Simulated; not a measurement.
# Does disorder add resistance in series? Mo(100) layers with 75 % Ru

Two lengths of the disordered region are known. What area resistance does the third give?

How it was computed: unnamed code, plane waves with PAW datasets at their recommended cutoffs (420 eV for most), Fermi-Dirac smearing; ballistic transmission by layer matching. The area resistance is RA = A (h/2e²)(1/T − 1/N), with T the zone-mean transmission per spin and N the lead's channels, both averaged over a few energies near the Fermi level; for magnets each spin is taken apart, with h/e², and the two conduct in parallel. Lateral cell 2x2, PBE, a fresh random draw for each length.

Results; the value marked ? is to be predicted:

| length (Å) | channels N | RA (fΩ m²) |
| --- | --- | --- |
| 6.29 | 6.677 | 0.642 |
| 12.6 | 6.656 | 1.01 |
| 18.9 | 6.635 | ? |

Worked fit:

Ohm's law makes RA linear in the length: the slope is (1.01 − 0.642)/(12.6 − 6.29) = 0.0583 fΩ m² per Å, or 58 µΩ cm. Then 1.01 + 0.0583 × 6.29. Predicted: 1.38 fΩ m².

What the run gave:

1.58 fΩ m², so the prediction is 13 % too low. The three lengths together give 75 µΩ cm. The two increments are 0.37 and 0.58 fΩ m²; with one draw for each length, their difference can't be told from scatter.

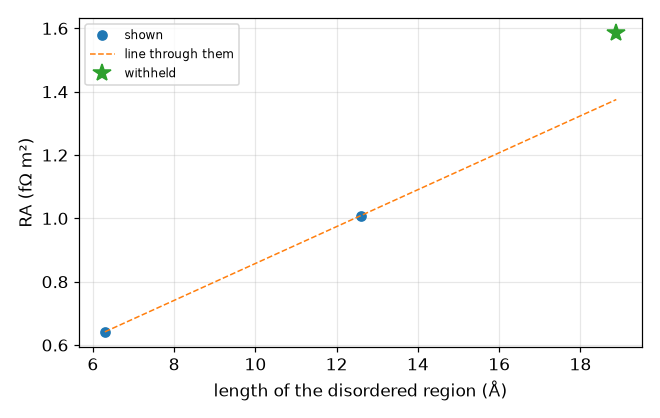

Area resistance against length.

**Limits.** The scatterers repeat sideways with the small cell. The slope is a raw one; a model of isotropic scattering puts it 1.01 times the bulk value over these lengths. Atoms sit unrelaxed on the host's lattice, and the pair may not mix at random in practice.

Measured cost of this study's runs, whether or not they are used above (SCF and transmission, PBE, k-mesh 4×4×1, cutoff 420 eV), all on 4 threads of Arm Neoverse V1, shared host:

| formula | atoms | wall time |
| --- | --- | --- |
| Mo11Ru3 | 56 | 8.4 min |
| Mo2Ru | 72 | 23 min |
| Mo13Ru9 | 88 | 34 min |
